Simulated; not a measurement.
Be₂As₃P

```cif
data_structure
_symmetry_space_group_name_H-M 'P 1'
_symmetry_Int_Tables_number 1
_cell_length_a 5.3866
_cell_length_b 5.3866
_cell_length_c 12.7215
_cell_angle_alpha 90.000
_cell_angle_beta 90.000
_cell_angle_gamma 120.000
_cell_volume 319.67
loop_
_atom_site_label
_atom_site_type_symbol
_atom_site_fract_x
_atom_site_fract_y
_atom_site_fract_z
_atom_site_occupancy
Be1 Be 0.33333 0.66667 0.08069 1
Be2 Be 0.00000 0.00000 0.41402 1
Be3 Be 0.66667 0.33333 0.74735 1
Be4 Be 0.33333 0.66667 0.25265 1
Be5 Be 0.00000 0.00000 0.58598 1
Be6 Be 0.66667 0.33333 0.91931 1
As1 As 0.83333 0.66667 0.16667 1
As2 As 0.50000 0.00000 0.50000 1
As3 As 0.16667 0.33333 0.83333 1
As4 As 0.83333 0.16667 0.16667 1
As5 As 0.50000 0.50000 0.50000 1
As6 As 0.16667 0.83333 0.83333 1
As7 As 0.33333 0.16667 0.16667 1
As8 As 0.00000 0.50000 0.50000 1
As9 As 0.66667 0.83333 0.83333 1
P1 P 0.00000 0.00000 0.00000 1
P2 P 0.66667 0.33333 0.33333 1
P3 P 0.33333 0.66667 0.66667 1
```

Space group R-3m; a cell that goes back to a database of computed crystals (as listed there, or changed since), not necessarily the ambient phase; started from the Mg2Ni3P-166 prototype, which need not be the ambient phase.

All numbers below come from DFT, r2SCAN+rVV10, plane waves, PAW.

Core electrons are frozen (PAW), and the valence fields are smoothed inside the atomic spheres.

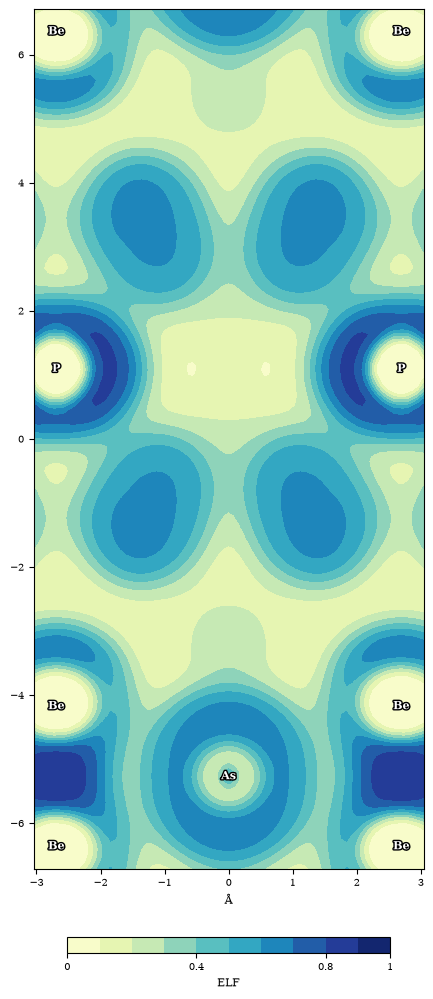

Figure 1. Electron localisation function on the (010) plane of the conventional cell.

Q: Describe what can be read from this map.

A:
- The plane passes through Be, As and P nuclei.
- Atoms just off the plane (As, 0.8 Å away) can leave unmarked features too.
- Be–Be (2.19 Å): the ELF peaks at about 0.90 between the atoms: a covalent bond.

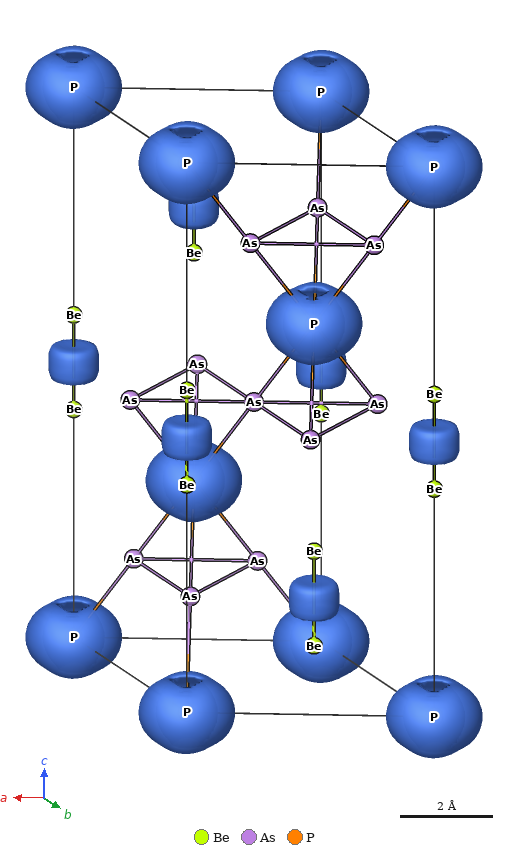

Figure 2. Isosurface of the electron localisation function at 0.75 (blue), seen at an oblique angle. Only the valence region is drawn (cores and ρ < 0.01 e/Å³ removed). Sticks mark near contacts.

Q: What do the ELF domains correspond to?

A: At this value the surface marks out three regions between bonded Be–Be atoms (shared pairs) and three regions wrapped around P (the valence shell of each), counted in one cell of 18 atoms. Regions shared between cells count once. Profiles from the grid: As–P (2.63 Å): the ELF peaks at about 0.80 in the valence shell of P, 0.8 Å from its nucleus, and drops to about 0.50 between the two atoms.

Timing: a run of the r2SCAN+rVV10 single point behind this (6 atoms in its input) took 13 s on 2 threads of Arm Neoverse V2, with a peak memory of 0.86 GiB. Command: `dft run input.yaml --threads 2 --pin off --max-ram 2211MiB --backend cpu --events-out ev --progress --plain --runs-dir out`. The host was shared, so the time is rough. The program was a development build.
